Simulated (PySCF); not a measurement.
## Frequency calculation, with input and output: BSiH7

The run: frequency calculation of BSiH7. Method and program: RKS PBE0-D4/def2-SVP, density fitting (PySCF 2.14.0).

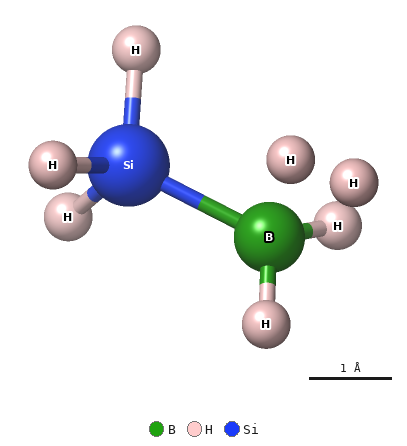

Figure 1. The input geometry (ball-and-stick view, seen at a tilt). Bond lengths as drawn: B–H 1.18 Å, B–Si 1.98 Å and H–Si 1.47 to 1.48 Å.

Input
```python
import json, numpy as np
from pyscf import gto, scf, dft, mp, cc
EV, BOHR = 27.211386245988, 0.529177210903
mol = gto.M(atom="""
B -0.133800 0.099500 -0.892700
H -1.230700 -1.315500 -1.229000
H 0.671300 -0.264300 -1.671400
H -0.911200 0.880600 -1.308000
H -0.891100 -1.079900 -0.464700
Si 0.481200 0.356900 0.970000
H 1.251200 -0.770000 1.530500
H -0.596100 0.566300 1.956200
H 1.359100 1.526500 1.109000
""", basis="def2-svp", charge=0, spin=0, max_memory=7225, verbose=0)
def mean_field(mol, dm=None):
    mf = dft.RKS(mol, xc="pbe0").density_fit()
    mf.conv_tol = 1e-9; mf.grids.level = 4
    mf.kernel(dm0=dm)
    if not mf.converged: mf = mf.newton().run(mf.mo_coeff, mf.mo_occ)
    assert mf.converged
    return mf
def d4(mol):
    from pyscf.dispersion.dftd4 import DFTD4Dispersion
    real = gto.M(atom=[(mol.atom_pure_symbol(i), mol.atom_coord(i)) for i in range(9)], unit='B', charge=mol.charge, spin=None, basis='def2-svp', verbose=0)
    r = DFTD4Dispersion(real, xc="pbe0", atm=True).get_dispersion(grad=True); return r["energy"], r["gradient"]
def energy_and_gradient(mol, dm=None):
    mf = mean_field(mol, dm); e, g = d4(mol)
    return mf, (mf.e_tot + e) * EV, (mf.nuc_grad_method().kernel()[:9] + g) * EV / BOHR
out = {}
from pyscf.hessian import thermo
mf = mean_field(mol); n = mol.natm; h = mf.Hessian().kernel(); x0 = mol.atom_coords()
for i in range(n):
    for a in range(3):
        g = []
        for s in (1, -1):
            x = x0.copy(); x[i, a] += s * 0.005; g.append(d4(mol.set_geom_(x, unit='B', inplace=False))[1])
        h[i, :, a, :] += (g[0] - g[1]) / 0.01
for i in range(n): h[i, i] -= h[i].sum(0)  # translational sum rule: the analytic Hessian lacks the grid's response
w = thermo.harmonic_analysis(mol, h, imaginary_freq=False)['freq_wavenumber']; r = w[w > 0] * 1.239842e-4; T = [298.15, 498.15, 698.15, 898.15]
print("Vibrations: " + " ".join(f"{a:.2f}" for a in w) + f" cm⁻¹, zero-point energy {r.sum() / 2:.6f} eV")
A = [r.sum() / 2 + 8.617333e-5 * t * np.log(1 - np.exp(-r / 8.617333e-5 / t)).sum() for t in T]
out.update(energy=(mf.e_tot + d4(mol)[0]) * EV, converged=True, hessian=(h.transpose(0, 2, 1, 3).reshape(3 * n, -1) * EV / BOHR**2).round(5).tolist(), temperatures=T, free_energy=A)
out['s2'] = mf.spin_square()[0]; out['nelec'] = mol.nelec
print(f"Total energy {out['energy']:.6f} eV, <S^2> {out['s2']:.4f}")
json.dump(out, open("out.json", "w"), default=float)
```

Launch command:
```bash
OMP_NUM_THREADS=4 python run.py
```

The program's output
```
Vibrations: -528.40 -268.08 235.56 341.40 574.10 675.63 691.20 799.00 860.12 871.91 910.19 922.68 949.82 1078.74 1585.07 2321.99 2329.29 2359.86 2775.75 2874.07 3152.95 cm⁻¹, zero-point energy 1.630970 eV
Total energy -8658.240977 eV, <S^2> 0.0000
```

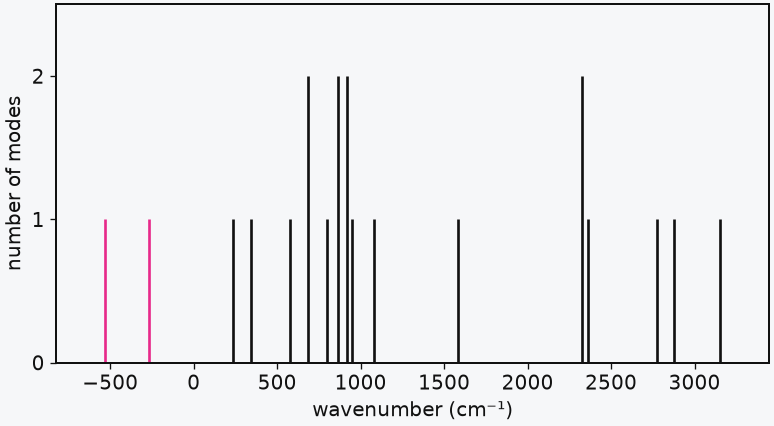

Figure 2. Harmonic vibrational wavenumbers from the force constants; neighbouring modes closer than 17 cm⁻¹ are counted in one stick, and imaginary ones are drawn at negative wavenumbers. 21 modes from 528i to 3153 cm⁻¹, 2 imaginary beyond 8i (528i, 268i cm⁻¹): not a minimum.

Results in brief

| quantity | value |
| --- | --- |
| outcome | converged |
| total energy | −8658.2410 eV |
| hardware | 4 threads of Arm Neoverse V2, 23 GiB of memory available, shared host |
| wall time | 43 s (CPU time 2.3 min) |
| peak memory | 0.93 GiB |
